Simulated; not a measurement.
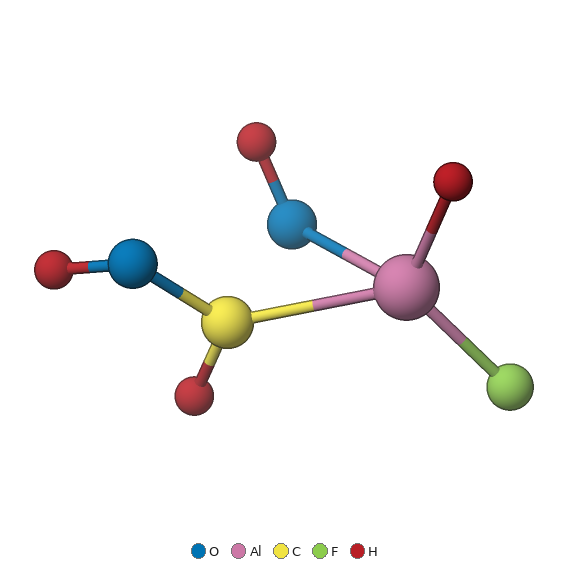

The structure as it stands in the input.

Input file:

```yaml
crystal:
  periodic: [false, false, false]
  atoms:
    - {symbol: O, position_ang: [-0.579986, 0.232641, 0.924989]}
    - {symbol: Al, position_ang: [0.238050, 1.275944, -0.460934]}
    - {symbol: C, position_ang: [-0.190194, -0.624108, -0.384540]}
    - {symbol: O, position_ang: [0.715325, -1.583786, -0.055014]}
    - {symbol: F, position_ang: [-0.865235, 2.274938, -1.185423]}
    - {symbol: H, position_ang: [0.011212, -0.046898, 1.635133]}
    - {symbol: H, position_ang: [1.652141, 1.836638, -0.055314]}
    - {symbol: H, position_ang: [-1.162852, -1.024144, -0.673464]}
    - {symbol: H, position_ang: [0.270237, -2.387625, 0.237365]}
basis:
  gaussian: {orbitals: "6-31G*"}
hamiltonian: {xc: {name: PBE}, dispersion: d4}
md: {timestep: 1 fs, n_steps: 50, ensemble: nve, temperature: 700, initial_velocities: maxwell_boltzmann, seed: 426}
```

It was started with:

```sh
dft run in.yaml --threads 2 --pin off --events-out ev --progress --plain --max-ram 4352MiB
```

What the program printed (its end):

```
mean field -14498.18792050 eV, -532.7985788537 hartree, gradient 2.6e-5 eV, S^2 0.000000; 1 other end points of the search recorded, 0 dependent functions left out
the calculation of the forces begins
reference -14498.18796655 eV, -532.7985805458 hartree; 24, 24 occupied and 63, 63 virtual orbitals, 949 factors
md step    50: t =    50.00 fs  T =   326.7 K  F+E_penalty+E_count = -14498.33751135 eV  E_kin = 0.295585 eV  conserved = -14498.04192634 eV  (27 SCF iters, 3 dispersion substeps)
Total energy: -14498.33755739 eV, -532.8040779080 hartree
Atom 0 at    -0.611155     0.187831     0.990234 Å, force     0.500341    -0.090330     0.914566 eV/Å
Atom 1 at     0.248143     1.296386    -0.468202 Å, force    -0.046665     0.334427    -0.237261 eV/Å
Atom 2 at    -0.220441    -0.564979    -0.333082 Å, force    -0.231448    -2.914130    -0.061940 eV/Å
Atom 3 at     0.749595    -1.642525    -0.098637 Å, force    -1.450463     1.034707     0.154614 eV/Å
Atom 4 at    -0.860907     2.291892    -1.230310 Å, force    -0.140816    -0.001141     0.053468 eV/Å
Atom 5 at    -0.023729    -0.134660     1.742589 Å, force    -0.404018     0.334696    -0.912115 eV/Å
Atom 6 at     1.638535     1.932089    -0.176657 Å, force     0.471896     0.122327     0.275206 eV/Å
Atom 7 at    -1.275183    -0.876471    -0.707676 Å, force     1.528909    -0.121509     0.545274 eV/Å
Atom 8 at     0.390557    -2.470741     0.369694 Å, force    -0.227736     1.300952    -0.731813 eV/Å
Dipole moment:    -0.007846    -0.715123     0.535278 e Å
```

The run converged.

Run time: the calculation behind this (9 atoms in its input) needed 63 s of wall time on 2 threads of Arm Neoverse V2. The host was shared, so the time is rough. The program was a development build.
